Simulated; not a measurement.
# States layer by layer in Y/Pd(111)

The density of states of Y/Pd(111), projected onto the atoms of each layer (PBE, 6 × 6 k-points in the plane). Symbols along the top name the layers, the dashed line is the Fermi level. The brightest or darkest 1 % of values share one colour.

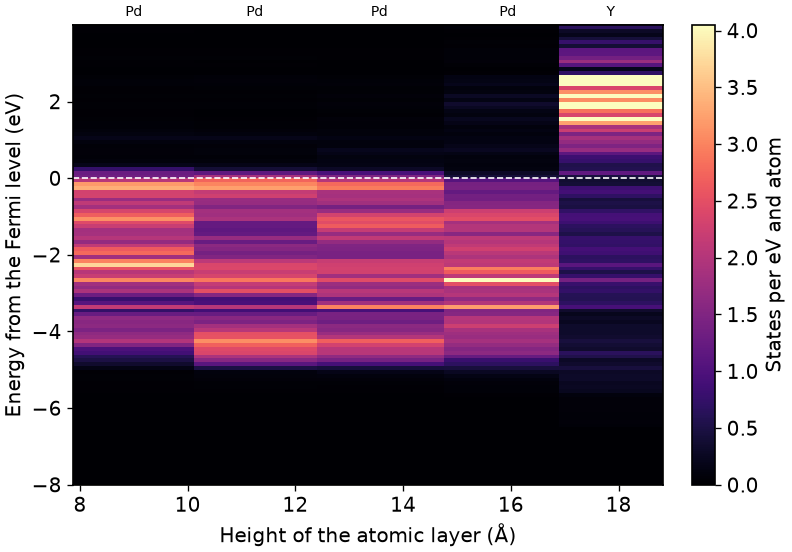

Within 1 eV of the Fermi level the Pd layer at 9.0 Å has the most states, 1.39 per eV and atom, and several layers, among them the Y one at 17.9 Å, the fewest, 0.83. There is one Y atom to 26.2 Å² of surface. Y sits on the upper face alone, in fcc hollows; whether it would rather sit elsewhere isn't told here. The lower face is bare.

Unless a measurement is named, the values are calculated.

Measured cost: 4.3 min on 4 threads of Arm Neoverse V2, shared host (relaxation of atoms and DOS, PBE, YPd16, 17 atoms, k-mesh 6×6×1, cutoff 420 eV).
